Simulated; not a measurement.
# States layer by layer in Sc/Ag(100)

The density of states of Sc/Ag(100), projected onto the atoms of each layer (LDA, 5 × 5 k-points in the plane). Symbols along the top name the layers, the dashed line is the Fermi level. The brightest or darkest 1 % of values share one colour.

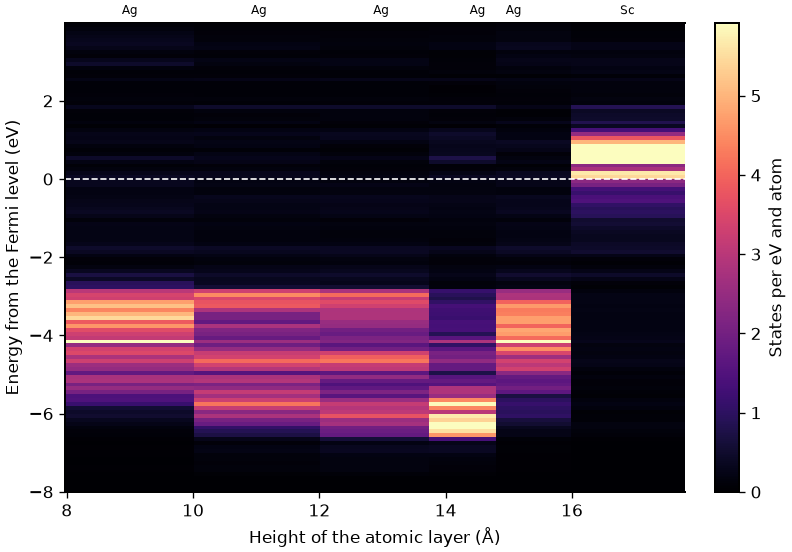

Within 1 eV of the Fermi level the Sc layer at 16.9 Å (one atom a cell, where full layers have four) has the most states, 4.58 per eV and atom, and the Ag layer at 13.0 Å the fewest, 0.19. There is one Sc atom to 33.5 Å² of surface. Sc sits on the upper face alone, on top of metal atoms; whether it would rather sit elsewhere isn't told here. The lower face is bare.

Values given without a source come from calculations.

The run (relaxation of atoms and DOS, LDA, ScAg16, 17 atoms, k-mesh 5×5×1, cutoff 420 eV) took 4.7 min on 4 threads of Arm Neoverse V2, shared host.
